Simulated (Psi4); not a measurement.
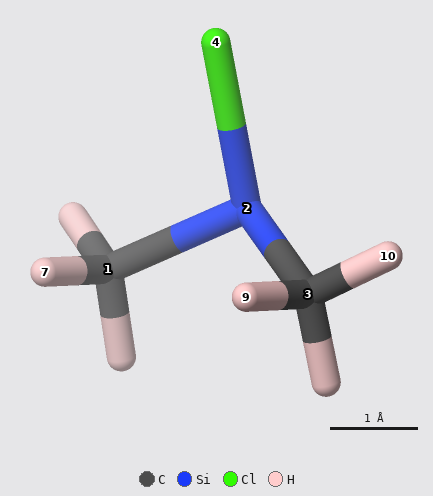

*The structure as given in the input (stick view, seen at a tilt; atoms are numbered from 1 in the order of the input).*

Bond lengths as drawn: Cl–Si 2.07 Å, C–H 1.09 Å and C–Si 1.87 Å.

C2H6ClSi: single-point calculation

The run: single-point calculation of C2H6ClSi, multiplicity 2, SMILES C[Si](C)Cl. Method and program: TPSSh/cc-pVDZ, UKS (Psi4 1.11).

The geometry comes from this level: PBE0-D4/def2-TZVP.

Input file (input.in):
```
memory 1.6 GB

molecule {
  0 2
  C     -0.236500     1.376200    -0.713100
  Si    -0.714400    -0.381600    -0.292200
  C      0.293900    -1.069300     1.124100
  Cl    -0.365700    -1.561100    -1.962800
  H     -0.818600     1.749800    -1.556700
  H     -0.409500     2.030200     0.145300
  H      0.824700     1.422200    -0.978000
  H      0.133100    -0.473500     2.026100
  H      1.359100    -1.041300     0.873200
  H      0.017200    -2.102900     1.337200
  symmetry c1
}

set globals {
  basis cc-pVDZ
  reference uks
  scf_type df
  guess sap
}

energy("tpssh")
print_variables()
```

Hardware: 1 thread of AMD EPYC (Zen 5), 16 GiB of memory available, shared host.

Launched with:
```bash
psi4 -i input.in -o input.out -n 1
```

What the program printed:
```
Psi4 1.11 release

   => Loading Basis Set <=

    Name: CC-PVDZ
    Role: ORBITAL
    Keyword: BASIS

         ---------------------------------------------------------
                                   SCF
                              UKS Reference
                        1 Threads,   1525 MiB Core
         ---------------------------------------------------------

  ==> Geometry <==

    Molecular point group: c1
    Full point group: C1

    Geometry (in Angstrom), charge = 0, multiplicity = 2:

       Center              X                  Y                   Z               Mass
    ------------   -----------------  -----------------  -----------------  -----------------
         C            0.096551534814     2.021263035621     0.039842394581    12.000000000000
         SI          -0.381348465186     0.263463035621     0.460742394581    27.976926534650
         C            0.626951534814    -0.424236964379     1.877042394581    12.000000000000
         CL          -0.032648465186    -0.916036964379    -1.209857605419    34.968852682000
         H           -0.485548465186     2.394863035621    -0.803757605419     1.007825032230
         H           -0.076448465186     2.675263035621     0.898242394581     1.007825032230
         H            1.157751534814     2.067263035621    -0.225057605419     1.007825032230
         H            0.466151534814     0.171563035621     2.779042394581     1.007825032230
         H            1.692151534814    -0.396236964379     1.626142394581     1.007825032230
         H            0.350251534814    -1.457836964379     2.090142394581     1.007825032230

  Running in c1 symmetry.

  Rotational constants: A =      0.18579  B =      0.11108  C =      0.07635 [cm^-1]
  Rotational constants: A =   5569.90768  B =   3330.22044  C =   2288.77427 [MHz]
  Nuclear repulsion =  207.034128887416500

  Charge       = 0
  Multiplicity = 2
  Electrons    = 49
  Nalpha       = 25
  Nbeta        = 24

  ==> Algorithm <==

  SCF Algorithm Type is DF.
  DIIS enabled.
  MOM disabled.
  Fractional occupation disabled.
  Guess Type is SAP.
  Energy threshold   = 1.00e-06
  Density threshold  = 1.00e-06
  Integral threshold = 1.00e-12

  ==> Primary Basis <==

  Basis Set: CC-PVDZ
    Blend: CC-PVDZ
    Number of shells: 46
    Number of basis functions: 94
    Number of Cartesian functions: 98
    Spherical Harmonics?: true
    Max angular momentum: 2

  ==> DFT Potential <==

   => LibXC <=

    Version 7.1.2

   => Composite Functional: TPSSH <=

    TPSSh Hyb-GGA Exchange-Correlation Functional

    Deriv               =              1
    GGA                 =           TRUE
    Meta                =           TRUE

    Exchange Hybrid     =           TRUE
    MP2 Hybrid          =          FALSE

   => Exchange Functionals <=

    0.9000   Tao, Perdew, Staroverov & Scuseria

   => Exact (HF) Exchange <=

    0.1000               HF

   => Correlation Functionals <=

    1.0000   Tao, Perdew, Staroverov & Scuseria

   => LibXC Density Thresholds  <==

    XC_HYB_MGGA_XC_TPSSH:  1.00E-15

   => Molecular Quadrature <=

    Radial Scheme          =       TREUTLER
    Pruning Scheme         =           NONE
    Nuclear Scheme         =       TREUTLER

    Blocking Scheme        =         OCTREE
    BS radius alpha        =              1
    Pruning alpha          =              1
    Radial Points          =             75
    Spherical Points       =            302
    Total Points           =         214148
    Total Blocks           =           1662
    Max Points             =            256
    Max Functions          =             94
    Weights Tolerance      =       1.00E-15

   => Loading Basis Set <=

    Name: (CC-PVDZ AUX)
    Role: JKFIT
    Keyword: DF_BASIS_SCF

  ==> Integral Setup <==

  DFHelper Memory: AOs need 0.036 GiB; user supplied 0.036 GiB.
  SCF_SUBTYPE=INCORE selected. In-core MEM_DF algorithm will be used.
  Using in-core AOs.

  ==> MemDFJK: Density-Fitted J/K Matrices <==

    J tasked:                   Yes
    K tasked:                   Yes
    wK tasked:                   No
    Memory [MiB]:                37
    Algorithm:                 Core
    Schwarz Cutoff:           1E-12
    Mask sparsity (%):       0.1132
    Fitting Condition:        1E-10

   => Auxiliary Basis Set <=

  Basis Set: (CC-PVDZ AUX)
    Blend: CC-PVDZ-JKFIT
    Number of shells: 174
    Number of basis functions: 502
    Number of Cartesian functions: 572
    Spherical Harmonics?: true
    Max angular momentum: 3

  Cached 50.0% of DFT collocation blocks in 0.634 [GiB].

  Minimum eigenvalue in the overlap matrix is 6.3970951619E-03.
  Reciprocal condition number of the overlap matrix is 1.2299172471E-03.
    Using symmetric orthogonalization.

  ==> Pre-Iterations <==

  ==> SAP guess <==

   => Molecular Quadrature <=

    Radial Scheme          =       TREUTLER
    Pruning Scheme         =           NONE
    Nuclear Scheme         =       TREUTLER

    Blocking Scheme        =         OCTREE
    BS radius alpha        =              1
    Pruning alpha          =              1
    Radial Points          =             75
    Spherical Points       =            302
    Total Points           =         214148
    Total Blocks           =           1662
    Max Points             =            256
    Max Functions          =             94
    Weights Tolerance      =       1.00E-15

   -------------------------------------------------------
    Irrep   Nso     Nmo     Nalpha   Nbeta   Ndocc  Nsocc
   -------------------------------------------------------
     A         94      94      25      24      24       1
   -------------------------------------------------------
    Total      94      94      25      24      24       1
   -------------------------------------------------------

  ==> Iterations <==

                           Total Energy        Delta E     RMS |[F,P]|

   @DF-UKS iter   1:  -825.26103758950001   -8.25261e+02   2.80087e-02 DIIS/ADIIS
   @DF-UKS iter   2:  -786.35403944220570    3.89070e+01   7.33548e-02 DIIS/ADIIS
   @DF-UKS iter   3:  -826.81093709245067   -4.04569e+01   2.08132e-02 DIIS/ADIIS
   @DF-UKS iter   4:  -829.48041595716950   -2.66948e+00   4.24654e-03 DIIS/ADIIS
   @DF-UKS iter   5:  -829.55469402005713   -7.42781e-02   2.37047e-03 DIIS/ADIIS
   @DF-UKS iter   6:  -829.58311690474943   -2.84229e-02   4.93274e-04 DIIS/ADIIS
   @DF-UKS iter   7:  -829.58439628731412   -1.27938e-03   1.39196e-04 DIIS/ADIIS
   @DF-UKS iter   8:  -829.58451997397663   -1.23687e-04   2.92275e-05 DIIS
   @DF-UKS iter   9:  -829.58452478966785   -4.81569e-06   7.32747e-06 DIIS
   @DF-UKS iter  10:  -829.58452513999271   -3.50325e-07   1.41504e-06 DIIS
   @DF-UKS iter  11:  -829.58452515544116   -1.54484e-08   5.83942e-07 DIIS
  Energy and wave function converged.

  ==> Post-Iterations <==

   Electrons on quadrature grid:
      Nalpha   =   24.9999843723 ; deviation = -1.563e-05
      Nbeta    =   23.9999838490 ; deviation = -1.615e-05
      Ntotal   =   48.9999682213 ; deviation = -3.178e-05

   @Spin Contamination Metric:   1.715626678E-03
   @S^2 Expected:                7.500000000E-01
   @S^2 Observed:                7.517156267E-01
   @S   Expected:                5.000000000E-01
   @S   Observed:                5.000000000E-01

    Orbital Energies [Eh]
    ---------------------

    Alpha Occupied:

       1A   -101.367128     2A    -66.030876     3A    -10.121893
       4A    -10.121884     5A     -9.359814     6A     -7.105642
       7A     -7.100072     8A     -7.099120     9A     -5.246679
      10A     -3.597255    11A     -3.595169    12A     -3.591595
      13A     -0.794404    14A     -0.701067    15A     -0.679895
      16A     -0.469687    17A     -0.411697    18A     -0.409383
      19A     -0.394906    20A     -0.391847    21A     -0.345996
      22A     -0.330926    23A     -0.313642    24A     -0.285058
      25A     -0.190919

    Alpha Virtual:

      26A      0.027213    27A      0.055613    28A      0.059864
      29A      0.106443    30A      0.108121    31A      0.122502
      32A      0.127254    33A      0.134427    34A      0.143627
      35A      0.264785    36A      0.297909    37A      0.310818
      38A      0.312637    39A      0.345651    40A      0.353576
      41A      0.384668    42A      0.462672    43A      0.494186
      44A      0.513022    45A      0.517793    46A      0.522193
      47A      0.546701    48A      0.550617    49A      0.620360
      50A      0.625698    51A      0.631921    52A      0.645757
      53A      0.654545    54A      0.669113    55A      0.692680
      56A      0.722520    57A      0.725606    58A      0.741511
      59A      0.774346    60A      0.841067    61A      0.842379
      62A      0.850017    63A      0.874705    64A      1.020568
      65A      1.080803    66A      1.114588    67A      1.152657
      68A      1.158103    69A      1.207415    70A      1.316186
      71A      1.417799    72A      1.417834    73A      1.588305
      74A      1.625039    75A      1.642814    76A      1.645842
      77A      1.653512    78A      1.678525    79A      1.702948
      80A      1.727791    81A      1.774054    82A      1.780740
      83A      1.954417    84A      1.967453    85A      2.113769
      86A      2.147032    87A      2.159243    88A      2.164891
      89A      2.431425    90A      2.440069    91A      2.453982
      92A      2.474882    93A      2.484980    94A      2.499657

    Beta Occupied:

       1A   -101.366522     2A    -66.027909     3A    -10.120824
       4A    -10.120815     5A     -9.359255     6A     -7.104806
       7A     -7.098792     8A     -7.098771     9A     -5.243006
      10A     -3.593778    11A     -3.589319    12A     -3.587545
      13A     -0.790480    14A     -0.696919    15A     -0.677228
      16A     -0.454660    17A     -0.408564    18A     -0.404236
      19A     -0.393852    20A     -0.388134    21A     -0.340114
      22A     -0.326767    23A     -0.305201    24A     -0.281587

    Beta Virtual:

      25A     -0.094387    26A      0.045588    27A      0.057789
      28A      0.075669    29A      0.109321    30A      0.112304
      31A      0.133714    32A      0.135872    33A      0.137065
      34A      0.149450    35A      0.280344    36A      0.310918
      37A      0.319350    38A      0.328450    39A      0.357320
      40A      0.362458    41A      0.408745    42A      0.470408
      43A      0.502096    44A      0.522861    45A      0.529496
      46A      0.534641    47A      0.551575    48A      0.560895
      49A      0.623034    50A      0.629148    51A      0.637539
      52A      0.651177    53A      0.658584    54A      0.671446
      55A      0.697862    56A      0.725142    57A      0.730306
      58A      0.745331    59A      0.780036    60A      0.843642
      61A      0.851761    62A      0.864203    63A      0.880745
      64A      1.030451    65A      1.086539    66A      1.121168
      67A      1.155976    68A      1.163862    69A      1.212576
      70A      1.322743    71A      1.419820    72A      1.419849
      73A      1.592875    74A      1.630375    75A      1.645783
      76A      1.648963    77A      1.657698    78A      1.682514
      79A      1.706992    80A      1.730864    81A      1.780453
      82A      1.785793    83A      1.957290    84A      1.970395
      85A      2.116264    86A      2.150581    87A      2.162267
      88A      2.168148    89A      2.434172    90A      2.443595
      91A      2.458015    92A      2.477358    93A      2.488524
      94A      2.502537

    Final Occupation by Irrep:
              A
    DOCC [    24 ]
    SOCC [     1 ]
    NA   [    25 ]
    NB   [    24 ]

  @DF-UKS Final Energy:  -829.58452515544116

   => Energetics <=

    Nuclear Repulsion Energy =            207.0341288874165002
    One-Electron Energy =               -1554.9871638630806956
    Two-Electron Energy =                 574.6957294780158918
    DFT Exchange-Correlation Energy =     -56.3272196577928952
    Empirical Dispersion Energy =           0.0000000000000000
    VV10 Nonlocal Energy =                  0.0000000000000000
    Total Energy =                       -829.5845251554411561

  UHF NO Occupations:
  HONO-2 :   23  A 1.9998959
  HONO-1 :   24  A 1.9994245
  HONO-0 :   25  A 1.0000000
  LUNO+0 :   26  A 0.0005755
  LUNO+1 :   27  A 0.0001041
  LUNO+2 :   28  A 0.0000939
  LUNO+3 :   29  A 0.0000305

Computation Completed

Properties will be evaluated at   0.000000,   0.000000,   0.000000 [a0]

Properties computed using the SCF density matrix

 Multipole Moments:

 ------------------------------------------------------------------------------------
     Multipole            Electronic (a.u.)      Nuclear  (a.u.)        Total (a.u.)
 ------------------------------------------------------------------------------------

 L = 1.  Multiply by 2.5417464519 to convert [e a0] to [Debye]
 Dipole X            :         -2.7190289            2.9317687            0.2127398
 Dipole Y            :         -5.4215634            5.9580962            0.5365329
 Dipole Z            :         -6.4317265            7.0843514            0.6526249
 Magnitude           :                                                    0.8712319

 ------------------------------------------------------------------------------------

	total time  =         23 seconds =       0.38 minutes

  Variable Map:
  ----------------------------------------------------------------------------
  "CURRENT ENERGY"              =>    -829.584525155441
  "CURRENT REFERENCE ENERGY"    =>    -829.584525155441
  "DD SOLVATION ENERGY"         =>       0.000000000000
  "DFT FUNCTIONAL TOTAL ENERGY" =>    -829.584525155441
  "DFT TOTAL ENERGY"            =>    -829.584525155441
  "DFT VV10 ENERGY"             =>       0.000000000000
  "DFT XC ENERGY"               =>     -56.327219657793
  "GRID ELECTRONS ALPHA"        =>      24.999984372321
  "GRID ELECTRONS BETA"         =>      23.999983848961
  "GRID ELECTRONS TOTAL"        =>      48.999968221282
  "NUCLEAR REPULSION ENERGY"    =>     207.034128887417
  "ONE-ELECTRON ENERGY"         =>   -1554.987163863081
  "PCM POLARIZATION ENERGY"     =>       0.000000000000
  "PE ENERGY"                   =>       0.000000000000
  "SCF ITERATION ENERGY"        =>    -829.584525155441
  "SCF ITERATIONS"              =>      11.000000000000
  "SCF TOTAL ENERGY"            =>    -829.584525155441
  "TWO-ELECTRON ENERGY"         =>     574.695729478016
  "XC GRID RADIAL POINTS"       =>      75.000000000000
  "XC GRID SPHERICAL POINTS"    =>     302.000000000000
  "XC GRID TOTAL POINTS"        =>  214148.000000000000

  Array Variable Map:
  ----------------------------------------------------------------------------
  "CURRENT DIPOLE"              =>       0.212739849689 ... 0.652624948586 1 by 3
  "SCF DIPOLE"                  =>       0.212739849689 ... 0.652624948586 1 by 3
  "SCF TOTAL ENERGIES"          =>    -825.261037589500 ... -829.584525155441 1 by 11

    Psi4 run time: 0:00:22.66
```

Results in brief:

- outcome: converged
- total energy: −829.584525 hartree
- basis functions: 94
- ⟨S²⟩: 0.752
- dipole moment: 2.21 D
- wall time: 24 s
- peak memory: 0.92 GiB
